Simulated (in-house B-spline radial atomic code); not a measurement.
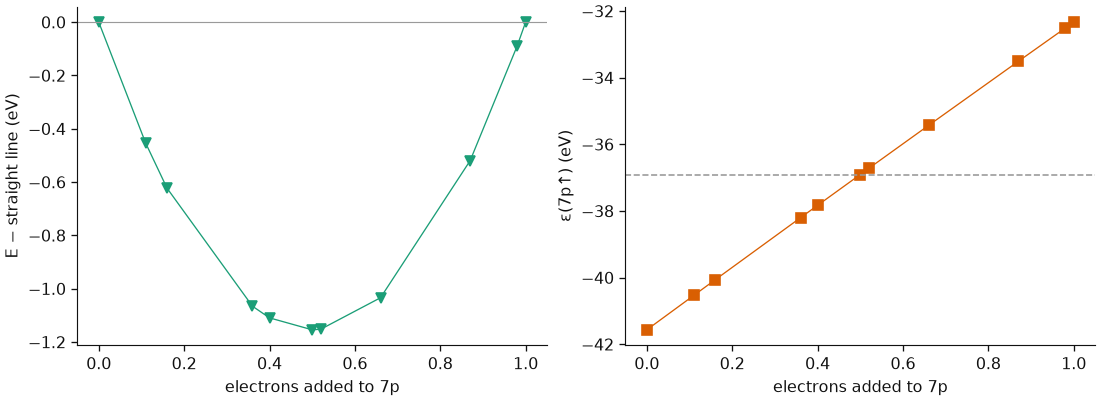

Method: scalar-relativistic (spin-free one-electron X2C) exchange-only LDA (Slater), spin-polarised, spherical fractional occupations, Fermi nucleus, basis-set limit; computed with an in-house B-spline radial code. The occupation of the 7p shell is varied from Og⁴⁺ ([Rn] 5f14 6d10 7s2 7p2 (high spin)) to Og³⁺ ([Rn] 5f14 6d10 7s2 7p3 (high spin)), with spherical fractional occupations. The plot shows the total energy less the straight line between the end points, and the eigenvalue of 7p↑ (the dashed line is minus the energy to take the whole electron out).

### Is the energy convex or concave in the occupation, and by how much?

The curve is convex (below the straight line), with the largest deviation among the points computed, −1.15 eV, at 0.5. The end points differ by 36.9 eV, the energy to take the electron out. The eigenvalue, which is the slope of the energy (Janak's theorem), moves from −41.6 eV at 0 to −32.3 eV at 1; for a straight line it would stay constant, and a parabola would sag by an eighth of this change, scaled to a whole electron, 1.15 eV. Convexity is the mark of the delocalisation error, which puts fractional charges too low; for p, d and f shells the spherical spreading of the fraction adds to it.

Time and hardware: 11 timed runs behind this needed 0.26 to 0.42 s of wall time each (median 0.27 s), on one thread (processor not recorded).
